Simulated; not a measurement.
# States layer by layer in 1T-TaS₂ bilayer

The density of states of 1T-TaS₂ bilayer, projected onto the atoms of each layer (r²SCAN-D4, 18 × 18 k-points in the plane). Symbols along the top name the layers, the dashed line is the Fermi level. The brightest or darkest 1 % of values share one colour.

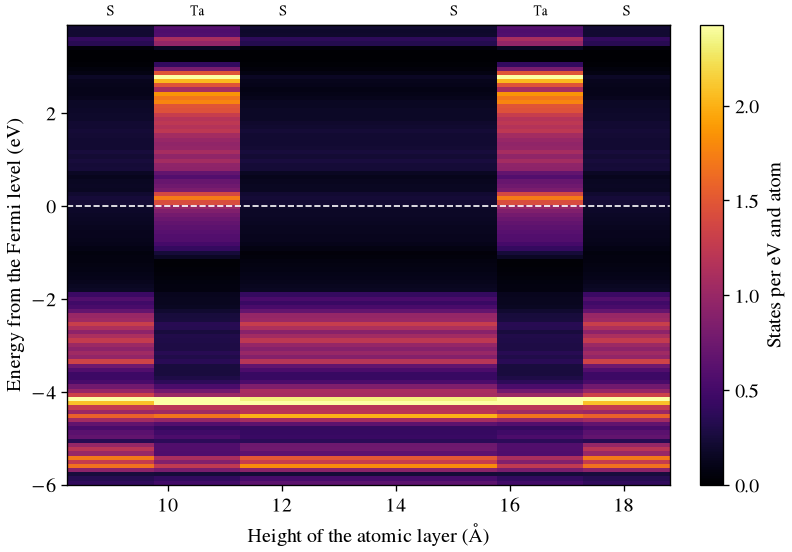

Within 1 eV of the Fermi level the Ta layers at 10.5 and 16.5 Å have the most states, 0.84 per eV and atom, and the S layers at 9.0, 12.0, 15.0 and 18.1 Å the fewest, 0.16. Only some of the empty bands were computed, so the map stops below the last of them and may lack states near its top. Spin–orbit coupling is left out.

The run (SCF, bands and DOS, r2SCAN-D4, TaS2, 6 atoms, k-mesh 18×18×1, cutoff 500 eV) took 29 s on 4 threads of Intel Xeon Platinum 8488C (Sapphire Rapids), shared host.
